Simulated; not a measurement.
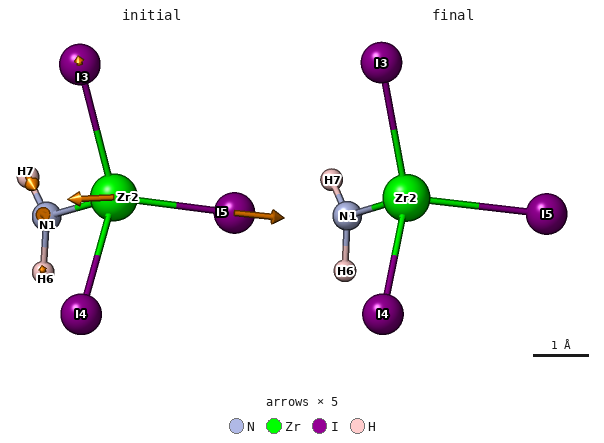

The structure of ZrNH$_{2}$I$_{3}$ before (left) and after (right) a relaxation, at one scale. The orange arrows give the displacements, 5 times their true length.

The picture is a ball-and-stick view, seen from a free direction.

Theory: RKS wB97X-V/def2-TZVP.

Input file:
```yaml
crystal:
  periodic: [false, false, false]
  atoms:
    - {symbol: N, position_ang: [-0.605620, 0.462167, 0.961289]}
    - {symbol: Zr, position_ang: [0.320112, -0.416007, -0.544698]}
    - {symbol: I, position_ang: [2.168504, -1.953383, 0.579698]}
    - {symbol: I, position_ang: [-1.815450, -1.687300, -1.802627]}
    - {symbol: I, position_ang: [1.122163, 1.105151, -2.080383]}
    - {symbol: H, position_ang: [-1.540205, 1.036048, 0.773616]}
    - {symbol: H, position_ang: [-0.155876, 1.139282, 2.059726]}
basis:
  gaussian: {orbitals: def2-TZVP}
hamiltonian: {xc: {name: wB97X-V}}
relax: {f_tol: 0.0001, max_steps: 2}
```

Run as
```bash
dft run in.yaml --threads 4 --pin off --events-out ev --progress --plain --max-ram 11315MiB
```

Summarise the run.

Answer. The relaxation stopped without meeting its thresholds, so the last structure isn't shown to be converged. The input was poor on purpose: steps. I5 moves most after the best rigid fit: 0.19 Å. By element the largest moves are I 0.19 Å, Zr 0.18 Å, H 0.10 Å, N 0.10 Å. Near-neighbour distances that change, for instance: Zr2–I5 2.306 → 2.677 Å, N1–H7 1.366 → 1.171 Å, Zr2–I4 2.786 → 2.721 Å, N1–H6 1.113 → 1.062 Å. Bond angles that change, for instance: N1–Zr2–I5 112.2° → 106.7°, N1–Zr2–I4 100.8° → 106.3°, I3–Zr2–I5 115.0° → 110.5°. Over 1 geometry step the energy falls by 60.6 kcal/mol. Largest force component: 6.2 eV/Å at the start, 3.6 eV/Å at the end.

Timing: the run behind this (7 atoms in its input) lasted 34 s of wall time on 4 threads of Arm Neoverse V2. The host was shared, and the program was a development build.
